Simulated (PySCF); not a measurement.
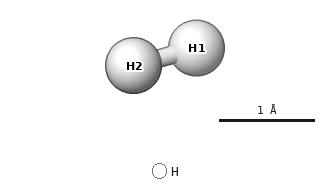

**Figure 1.** The input geometry (ball-and-stick view, seen at a tilt; atoms are numbered from 1 in the order of the input). Bond lengths as drawn: H–H 0.76 Å.

# Geometry relaxation, with input and output: H$_{2}$

System: H$_{2}$.
Method: RKS PBE0-D4/def2-TZVP, density fitting (PySCF 2.14.0).

The input
```python
import json, numpy as np
from pyscf import gto, scf, dft, mp, cc
EV, BOHR = 27.211386245988, 0.529177210903
mol = gto.M(atom="""
H -1.352175 0.427802 -1.206859
H -0.788252 0.920484 -1.108514
""", basis="def2-tzvp", charge=0, spin=0, max_memory=8670, verbose=0)
def mean_field(mol, dm=None):
    mf = dft.RKS(mol, xc="pbe0").density_fit()
    mf.conv_tol = 1e-9; mf.grids.level = 4
    mf.kernel(dm0=dm)
    if not mf.converged: mf = mf.newton().run(mf.mo_coeff, mf.mo_occ)
    assert mf.converged
    return mf
def d4(mol):
    from pyscf.dispersion.dftd4 import DFTD4Dispersion
    real = gto.M(atom=[(mol.atom_pure_symbol(i), mol.atom_coord(i)) for i in range(2)], unit='B', charge=mol.charge, spin=None, basis='def2-svp', verbose=0)
    r = DFTD4Dispersion(real, xc="pbe0", atm=True).get_dispersion(grad=True); return r["energy"], r["gradient"]
def energy_and_gradient(mol, dm=None):
    mf = mean_field(mol, dm); e, g = d4(mol)
    return mf, (mf.e_tot + e) * EV, (mf.nuc_grad_method().kernel()[:2] + g) * EV / BOHR
out = {}
# rational-function steps on a BFGS-updated Hessian; the first Hessian (eV/A^2) comes from GFN2-xTB
H = np.load("h0.npy"); x = mol.atom_coords(unit="A").ravel(); dm = old = None; trust = 0.2; steps = []
for it in range(90):
    mol.set_geom_(x.reshape(-1, 3), unit="A"); mf, e, g = energy_and_gradient(mol, dm); g = g.ravel(); dm = mf.make_rdm1()
    print(f"relax step {it + 1}: E = {e:.6f} eV, largest force component {abs(g).max():.4f} eV/A", flush=True); steps.append([e, x.reshape(-1, 3).tolist(), (-g).reshape(-1, 3).tolist()])
    if abs(g).max() < 0.008: out['converged'] = True; break
    if old is not None:
        s, z = x - old[0], g - old[1]
        if s @ z > 1e-8: H = H + np.outer(z, z) / (s @ z) - np.outer(H @ s, H @ s) / (s @ H @ s)
        trust = max(0.03, trust / 2) if e > old[2] + 1e-4 else min(0.35, trust * 1.3)
    w, V = np.linalg.eigh(H); w = np.maximum(abs(w), 0.08); f = V.T @ g; M = np.diag(np.append(w, 0.0)); M[-1, :-1] = M[:-1, -1] = f
    dx = V @ (-f / (w - np.linalg.eigvalsh(M)[0])); big = np.linalg.norm(dx.reshape(-1, 3), axis=1).max(); dx *= min(1, trust / big)
    old = (x, g, e); x = x + dx
out.update(energy=e, forces=steps[-1][2], positions=steps[-1][1], steps=steps)
out['s2'] = mf.spin_square()[0]; out['nelec'] = mol.nelec
print(f"Total energy {out['energy']:.6f} eV, <S^2> {out['s2']:.4f}")
json.dump(out, open("out.json", "w"), default=float)
```

Run on 4 threads of Arm Neoverse V2, 23 GiB of memory available, shared host.

Launch command:
```bash
OMP_NUM_THREADS=4 python run.py
```

What the program printed
```
relax step 1: E = -31.789294 eV, largest force component 0.2413 eV/A
relax step 2: E = -31.790759 eV, largest force component 0.0403 eV/A
relax step 3: E = -31.790800 eV, largest force component 0.0012 eV/A
```

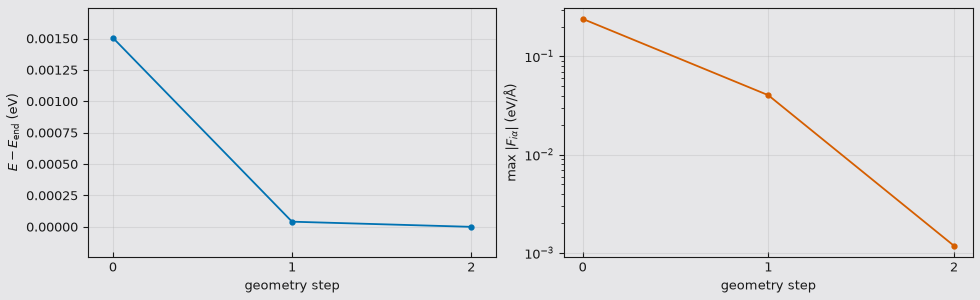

**Figure 2.** Progress of the relaxation, step by step (the first geometry is step 0 here and step 1 in the log). Over 2 geometry steps the energy falls by 0.002 eV. The largest force component goes from 0.24 to 0.0012 eV/Å. The largest moves after the best rigid fit, 0.005 Å, are those of H1 and H2. Among the contacts that change: H1–H2 0.755 → 0.746 Å. (Atoms are counted from 1 in the order of the input.)

```
Total energy -31.790800 eV, <S^2> 0.0000
```

Trajectory as extended XYZ (Å, eV, eV/Å), 3 frames, from step=1 to step=3
```
2
Properties=species:S:1:pos:R:3:forces:R:3 step=1 energy=-31.78929
H    -1.3522    0.4278   -1.2069    0.2413   0.2108   0.0421
H    -0.7883    0.9205   -1.1085   -0.2413  -0.2108  -0.0421
2
Properties=species:S:1:pos:R:3:forces:R:3 step=2 energy=-31.79076
H    -1.3482    0.4313   -1.2062   -0.0403  -0.0352  -0.0070
H    -0.7923    0.9170   -1.1092    0.0403   0.0352   0.0070
2
Properties=species:S:1:pos:R:3:forces:R:3 step=3 energy=-31.79080
H    -1.3487    0.4308   -1.2063    0.0012   0.0010   0.0002
H    -0.7917    0.9175   -1.1091   -0.0012  -0.0010  -0.0002
```

Results in brief

| quantity | value |
| --- | --- |
| outcome | converged |
| total energy | −31.7908 eV |
| largest force (length of the vector) at the end | 0.002 eV/Å |
| wall time | 1 s (CPU time 1.3 s) |
| peak memory | 0.17 GiB |
